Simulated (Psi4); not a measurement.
## Property calculation of BOF

BOF, SMILES O=BF, computed with PBE0/def2-SV(P), RKS (Psi4 1.11).

The geometry comes from this level: PBE0-D4/def2-TZVP.

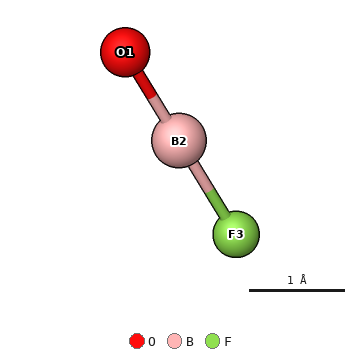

**Figure 1.** The structure (ball-and-stick view, seen at an oblique angle; atoms are numbered from 1 in the order of the input). Bond lengths as drawn: B–F 1.28 Å and B–O 1.21 Å.

## Input (bfo.py)
```python
import psi4

psi4.set_memory('1600 MB')
psi4.set_num_threads(1)
psi4.core.set_output_file('run.log', False)

mol = psi4.geometry("""
0 1
O      0.983100    -0.565100     0.479900
B      0.020300    -0.011600     0.009900
F     -1.003400     0.576800    -0.489800
symmetry c1
""")

options = {'puream': True, 'scf_type': 'pk', 'dft_radial_points': 99, 'dft_spherical_points': 590}
psi4.set_options(options)

e_tot, wfn = psi4.energy('pbe0/def2-SV(P)', molecule=mol, return_wfn=True)
psi4.oeprop(wfn, 'DIPOLE', 'QUADRUPOLE', 'MULLIKEN_CHARGES', 'LOWDIN_CHARGES', title='PBE0')
print(f'pbe0/def2-SV(P) energy: {e_tot:.10f} Eh')
```

Machine: 1 thread of INTEL XEON PLATINUM @ 2.10GHz (Emerald Rapids), 24 GiB of memory available, shared host.

Command:
```bash
python bfo.py
```

## The program's output
```
=> Loading Basis Set <=

    Name: DEF2-SV(P)
    Role: ORBITAL
    Keyword: BASIS

         ---------------------------------------------------------
                                   SCF
                              RKS Reference
                        1 Threads,   1525 MiB Core
         ---------------------------------------------------------

  ==> Geometry <==

    Molecular point group: c1
    Full point group: C1

    Geometry (in Angstrom), charge = 0, multiplicity = 1:

       Center              X                  Y                   Z               Mass
    ------------   -----------------  -----------------  -----------------  -----------------
         O            0.000039578204    -0.000002129616     1.316131406534    15.994914619570
         B            0.000039578204    -0.000002129616     0.110210144594    11.009305360000
         F           -0.000056256230     0.000003027024    -1.171927262547    18.998403162730

  Running in c1 symmetry.

  Rotational constants: A = 933332776.82039  B =      0.31257  C =      0.31257 [cm^-1]
  Rotational constants: A = 27980612729495.05859  B =   9370.53045  C =   9370.53045 [MHz]
  Nuclear repulsion =   51.438950129702292

  Charge       = 0
  Multiplicity = 1
  Electrons    = 22
  Nalpha       = 11
  Nbeta        = 11

  ==> Algorithm <==

  SCF Algorithm Type is PK.
  DIIS enabled.
  MOM disabled.
  Fractional occupation disabled.
  Guess Type is SAD.
  Energy threshold   = 1.00e-06
  Density threshold  = 1.00e-06
  Integral threshold = 1.00e-12

  ==> Primary Basis <==

  Basis Set: DEF2-SV(P)
    Blend: DEF2-SV(P)
    Number of shells: 18
    Number of basis functions: 42
    Number of Cartesian functions: 45
    Spherical Harmonics?: true
    Max angular momentum: 2

  ==> DFT Potential <==

   => LibXC <=

    Version 7.1.2

   => Composite Functional: PBE0 <=

    PBE0 Hyb-GGA Exchange-Correlation Functional

    Deriv               =              1
    GGA                 =           TRUE
    Meta                =          FALSE

    Exchange Hybrid     =           TRUE
    MP2 Hybrid          =          FALSE

   => Exchange Functionals <=

    0.7500   Perdew, Burke & Ernzerhof

   => Exact (HF) Exchange <=

    0.2500               HF

   => Correlation Functionals <=

    1.0000   Perdew, Burke & Ernzerhof

   => LibXC Density Thresholds  <==

    XC_HYB_GGA_XC_PBEH:  1.00E-15

   => Molecular Quadrature <=

    Radial Scheme          =       TREUTLER
    Pruning Scheme         =           NONE
    Nuclear Scheme         =       TREUTLER

    Blocking Scheme        =         OCTREE
    BS radius alpha        =              1
    Pruning alpha          =              1
    Radial Points          =             99
    Spherical Points       =            590
    Total Points           =         169029
    Total Blocks           =           1300
    Max Points             =            256
    Max Functions          =             41
    Weights Tolerance      =       1.00E-15

  ==> Integral Setup <==

  Using in-core PK algorithm.
   Calculation information:
      Number of atoms:                   3
      Number of AO shells:              18
      Number of primitives:             36
      Number of atomic orbitals:        45
      Number of basis functions:        42

      Integral cutoff                 1.00e-12
      Number of threads:                 1

  Performing in-core PK
  Using 816312 doubles for integral storage.
  We computed 14407 shell quartets total.
  Whereas there are 14706 unique shell quartets.

  ==> DiskJK: Disk-Based J/K Matrices <==

    J tasked:                  Yes
    K tasked:                  Yes
    wK tasked:                  No
    Memory [MiB]:              959
    Schwarz Cutoff:          1E-12

  Cached 100.0% of DFT collocation blocks in 0.181 [GiB].

  Minimum eigenvalue in the overlap matrix is 1.4642619123E-02.
  Reciprocal condition number of the overlap matrix is 4.3037894926E-03.
    Using symmetric orthogonalization.

  ==> Pre-Iterations <==

  SCF Guess: Superposition of Atomic Densities via on-the-fly atomic UHF (no occupation information).

   -------------------------
    Irrep   Nso     Nmo
   -------------------------
     A         42      42
   -------------------------
    Total      42      42
   -------------------------

  ==> Iterations <==

                        Total Energy        Delta E     RMS |[F,P]|

   @RKS iter SAD:  -199.02712236368734   -1.99027e+02   0.00000e+00
   @RKS iter   1:  -199.44576458026813   -4.18642e-01   1.68114e-02 DIIS/ADIIS
   @RKS iter   2:  -198.68447919980940    7.61285e-01   3.54091e-02 DIIS/ADIIS
   @RKS iter   3:  -199.62873661935481   -9.44257e-01   4.09738e-03 DIIS/ADIIS
   @RKS iter   4:  -199.63634670644214   -7.61009e-03   1.87224e-03 DIIS/ADIIS
   @RKS iter   5:  -199.63824840882711   -1.90170e-03   2.62885e-04 DIIS/ADIIS
   @RKS iter   6:  -199.63829516154215   -4.67527e-05   7.02771e-05 DIIS
   @RKS iter   7:  -199.63829863419147   -3.47265e-06   6.75218e-06 DIIS
   @RKS iter   8:  -199.63829866396350   -2.97720e-08   6.35453e-07 DIIS
  Energy and wave function converged.

  ==> Post-Iterations <==

   Electrons on quadrature grid:
      Ntotal   =   22.0000000569 ; deviation = 5.694e-08

    Orbital Energies [Eh]
    ---------------------

    Doubly Occupied:

       1A    -24.853765     2A    -19.214907     3A     -6.892198
       4A     -1.302845     5A     -1.008785     6A     -0.626915
       7A     -0.544230     8A     -0.544230     9A     -0.440340
      10A     -0.371701    11A     -0.371701

    Virtual:

      12A      0.005741    13A      0.060579    14A      0.060579
      15A      0.217295    16A      0.287463    17A      0.287463
      18A      0.356266    19A      0.855147    20A      0.933242
      21A      0.990023    22A      0.990023    23A      0.998415
      24A      0.998415    25A      1.146898    26A      1.177507
      27A      1.177507    28A      1.260619    29A      1.298286
      30A      1.298286    31A      1.573218    32A      2.338807
      33A      2.671766    34A      2.671766    35A      2.923605
      36A      2.923605    37A      3.019631    38A      3.019631
      39A      3.561996    40A      3.578697    41A      3.578697
      42A      3.992240

    Final Occupation by Irrep:
              A
    DOCC [    11 ]
    NA   [    11 ]
    NB   [    11 ]

  @RKS Final Energy:  -199.63829866396350

   => Energetics <=

    Nuclear Repulsion Energy =             51.4389501297022917
    One-Electron Energy =                -377.4183598834621307
    Two-Electron Energy =                 143.7163413722106498
    DFT Exchange-Correlation Energy =     -17.3752302824143037
    Empirical Dispersion Energy =           0.0000000000000000
    VV10 Nonlocal Energy =                  0.0000000000000000
    Total Energy =                       -199.6382986639634964

Computation Completed

Properties will be evaluated at   0.000000,   0.000000,   0.000000 [a0]

Properties computed using the SCF density matrix

 Multipole Moments:

 ------------------------------------------------------------------------------------
     Multipole            Electronic (a.u.)      Nuclear  (a.u.)        Total (a.u.)
 ------------------------------------------------------------------------------------

 L = 1.  Multiply by 2.5417464519 to convert [e a0] to [Debye]
 Dipole X            :          0.0000213            0.0000155            0.0000369
 Dipole Y            :         -0.0000011           -0.0000008           -0.0000020
 Dipole Z            :         -1.7853017            1.0067641           -0.7785377
 Magnitude           :                                                    0.7785377

 ------------------------------------------------------------------------------------

	total time  =          3 seconds =       0.05 minutes

Properties will be evaluated at   0.000000,   0.000000,   0.000000 [a0]

Properties computed using the PBE0 density matrix

 Multipole Moments:

 ------------------------------------------------------------------------------------
     Multipole            Electronic (a.u.)      Nuclear  (a.u.)        Total (a.u.)
 ------------------------------------------------------------------------------------

 L = 1.  Multiply by 2.5417464519 to convert [e a0] to [Debye]
 Dipole X            :          0.0000213            0.0000155            0.0000369
 Dipole Y            :         -0.0000011           -0.0000008           -0.0000020
 Dipole Z            :         -1.7853017            1.0067641           -0.7785377
 Magnitude           :                                                    0.7785377

 L = 2.  Multiply by 1.3450342976 to convert [e a0^2] to [Debye ang]
 Quadrupole XX       :        -10.4252044            0.0000002          -10.4252042
 Quadrupole XY       :          0.0000000           -0.0000000            0.0000000
 Quadrupole XZ       :         -0.0038451            0.0036849           -0.0001601
 Quadrupole YY       :        -10.4252042            0.0000000          -10.4252042
 Quadrupole YZ       :          0.0002069           -0.0001983            0.0000086
 Quadrupole ZZ       :       -108.2341180           93.8442555          -14.3898625
 Traceless XX        :         32.6029712          -31.2814184            1.3215528
 Traceless YY        :         32.6029713          -31.2814185            1.3215528
 Traceless ZZ        :        -65.2059425           62.5628369           -2.6431056

 ------------------------------------------------------------------------------------
  Mulliken Charges: (a.u.)
   Center  Symbol    Alpha    Beta     Spin     Total
       1     O     4.06769  4.06769  0.00000 -0.13538
       2     B     2.40672  2.40672  0.00000  0.18655
       3     F     4.52558  4.52558  0.00000 -0.05117

   Total alpha = 11.00000, Total beta = 11.00000, Total charge = -0.00000

  Lowdin Charges: (a.u.)
   Center  Symbol    Alpha    Beta     Spin     Total
       1     O     4.02312  4.02312  0.00000 -0.04624
       2     B     2.53474  2.53474  0.00000 -0.06948
       3     F     4.44214  4.44214  0.00000  0.11572

  Total alpha = 11.00000, Total beta = 11.00000, Total charge =  0.00000
```

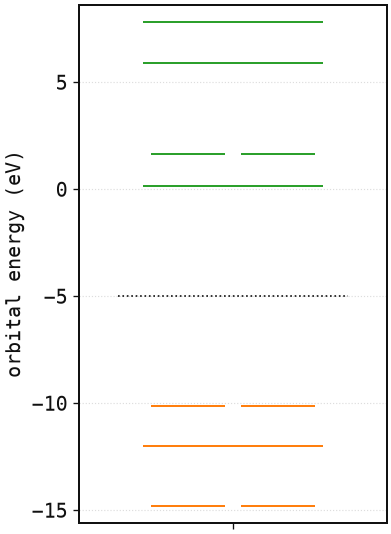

**Figure 2.** Orbital energies near the frontier; the dotted line parts filled from empty levels, and levels within 0.02 eV of each other stand side by side. Highest filled −10.11 eV, lowest empty 0.16 eV, 10.27 eV apart.

## Key numbers

- outcome: converged
- total energy: −199.638299 hartree
- basis functions: 42
- HOMO: −10.11 eV
- LUMO: 0.16 eV
- dipole moment: 1.98 D
- wall time: 3.9 s
- peak memory: 0.4 GiB
